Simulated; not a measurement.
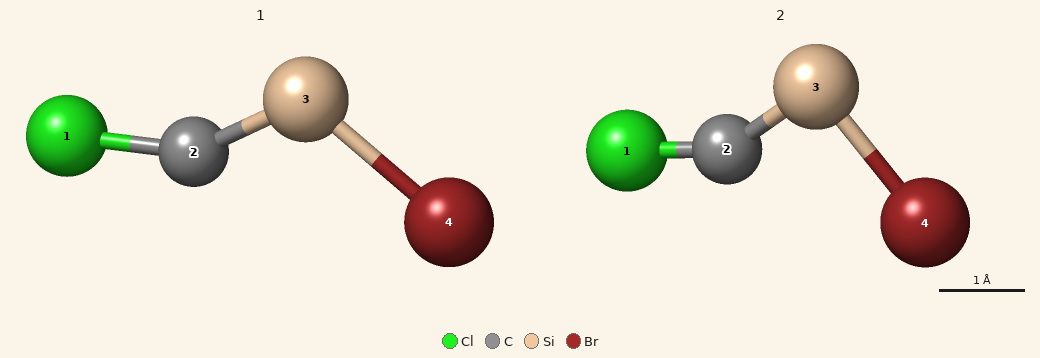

Two geometries of SiCBrCl, drawn at one scale. One is the start of a relaxation, the other its converged end. Style: ball-and-stick. Shown at a tilt.

Level of theory: RKS PBE-D4/def2-SVP. (force threshold 0.03 eV/Å; at most 250 steps)

Q: Which of the two is the end point?

A: Structure 1 is the relaxed one. The largest move after the best rigid fit is that of Br4, 0.58 Å. Largest moves by element: Br 0.58 Å, Cl 0.53 Å, Si 0.19 Å, C 0.18 Å. Among the contacts that change: C2–Br4 2.627 → 3.341 Å, Cl1–Si3 2.748 → 3.259 Å, Cl1–C2 1.321 → 1.649 Å, C2–Si3 1.526 → 1.721 Å. Among the angles between lasting bonds that change: C2–Si3–Br4 92.9° → 113.9°. Over 9 accepted moves (11 points after the start) the energy falls by 485.0 kJ/mol. The largest force component goes from 18 to 0.0035 eV/Å. The line search rejected the trial steps at points 3, 8 of the run, counted from 0.

A run of the calculation behind this (4 atoms in its input) took 18 s on 2 threads of Intel Xeon Platinum 8259CL. Command: `dft run in.yaml --threads 2 --pin off --events-out ev --progress --plain --max-ram 4352MiB`. The host was shared, and the program was a development build.
